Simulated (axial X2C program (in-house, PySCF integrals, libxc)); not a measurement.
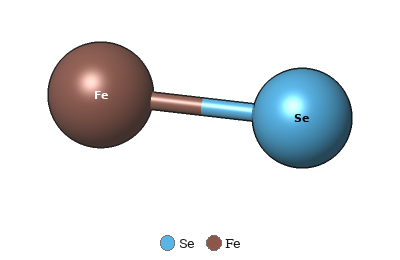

Fig. 1: The molecule at the reference distance of 2.165 Å.

**SeFe⁺: relativistic diatomic calculation**

SeFe⁺. Level asked for: EOM-EA-CCSD, two-component X2C with atomic mean-field Coulomb and Gaunt terms, Se dyall-acv3z, Fe dyall-acv3z (cores contracted) (axial X2C program (in-house, PySCF integrals, libxc)).

## Input file
```
{"zs": [34, 26], "q": 1, "bas": ["dyall-acv3z", "dyall-acv3z"], "r0": 2.16, "eom": "ea", "thr": -2.0, "nmax": 92, "grid": [1, 0.96, 1.045, 0.92, 1.09, 1.15]}
```

The line is the task of a batch: nuclear charges, charge, bases, a first guess of the distance and further settings. This report covers the levels named above. The log is that of the reference distance.

Launched within a batch (the task file carries these settings):
```bash
python <driver script> task.json out
```

## Log
```
two-component X2C + atomic mean field  HF
basis functions 242  fitting functions 1312  grid points 5799
iter        total energy     max residual
   1      -3697.326866027     2.31e-01
   2      -3697.356023093     7.89e-03
   3      -3697.357282444     7.94e-03
   4      -3697.357486252     3.14e-03
   5      -3697.357525179     5.25e-04
   6      -3697.357530038     2.27e-04
   7      -3697.357530335     4.74e-05
   8      -3697.357530370     1.88e-05
   9      -3697.357530374     1.04e-05
  10      -3697.357530375     2.17e-06
  11      -3697.357530375     6.39e-07
converged
one-electron -5532.65717415  Coulomb 1761.74045072  exact exchange -141.26955168  xc functional 0.00000000  nuclear repulsion 216.07051014  atomic mean-field constant -1.24176540
correlated 12  virtual 332  natural virtual 92  E(MP2) -0.315463603  MP2 remainder -0.065463550
iter   CCSD correlation   residual
   1     -0.277996847   2.24e-01
   2     -0.306581729   1.81e-01
   3     -0.334566067   1.54e-01
   4     -0.363710381   1.26e-01
   5     -0.379240007   1.02e-01
   6     -0.391330516   9.19e-02
   7     -0.405039798   8.53e-02
   8     -0.415297835   7.97e-02
   9     -0.425094664   7.64e-02
  10     -0.439634746   7.28e-02
  11     -0.447821332   6.72e-02
  12     -0.452916301   6.48e-02
  13     -0.452966845   6.41e-02
  14     -0.450306456   6.45e-02
  15     -0.448754852   6.39e-02
  16     -0.437645549   6.04e-02
  17     -0.437365971   5.88e-02
  18     -0.441484530   5.85e-02
  19     -0.455147018   5.37e-02
  20     -0.459289581   4.52e-02
  21     -0.465936010   3.85e-02
  22     -0.462864991   2.51e-02
  23     -0.474164768   4.03e-02
  24     -0.471687812   1.61e-02
  25     -0.475704558   1.85e-02
  26     -0.476580166   9.81e-03
  27     -0.477094243   8.55e-03
  28     -0.477751914   7.10e-03
  29     -0.478141754   6.50e-03
  30     -0.478373205   6.00e-03
  31     -0.478581133   5.52e-03
  32     -0.478617856   5.01e-03
  33     -0.478745872   4.84e-03
  34     -0.478748713   4.82e-03
  35     -0.478698947   4.80e-03
  36     -0.478650933   4.78e-03
  37     -0.478518367   4.74e-03
  38     -0.478318179   4.70e-03
  39     -0.478241999   4.67e-03
  40     -0.478375867   4.69e-03
  41     -0.478563907   4.66e-03
  42     -0.478737556   4.66e-03
  43     -0.478743006   4.65e-03
  44     -0.478726242   4.67e-03
  45     -0.478716283   4.63e-03
  46     -0.478778777   4.47e-03
  47     -0.478832775   4.37e-03
  48     -0.478768506   4.31e-03
  49     -0.478798472   4.28e-03
  50     -0.478831082   4.30e-03
  51     -0.478761449   4.30e-03
  52     -0.478727188   4.32e-03
  53     -0.478629087   4.30e-03
  54     -0.478953843   4.30e-03
  55     -0.479150724   4.21e-03
  56     -0.479360003   4.14e-03
  57     -0.479547765   4.08e-03
  58     -0.479547374   4.08e-03
  59     -0.479541441   4.08e-03
  60     -0.479562616   4.08e-03
  61     -0.479483819   4.08e-03
  62     -0.479522445   4.09e-03
  63     -0.479480671   4.10e-03
  64     -0.479791569   4.10e-03
  65     -0.480009670   4.07e-03
  66     -0.479937106   4.07e-03
  67     -0.479932518   4.05e-03
  68     -0.479718613   4.05e-03
  69     -0.479889028   4.06e-03
  70     -0.480073560   4.08e-03
(T) None  T1 0.0287  D1 0.0640  max T2 0.919
```

## Outcome

- outcome: not converged in a step after the SCF shown
- hardware: 1 thread of Arm Neoverse V1, 24 GiB of memory available, shared host
- wall time: 22 s
- peak memory: 0.78 GiB

## What went wrong

The SCF whose log is shown converged, but the driver noted: CCSD of the reference did not converge. The run therefore gave no full result. Caveats: CCSD of the reference did not converge.
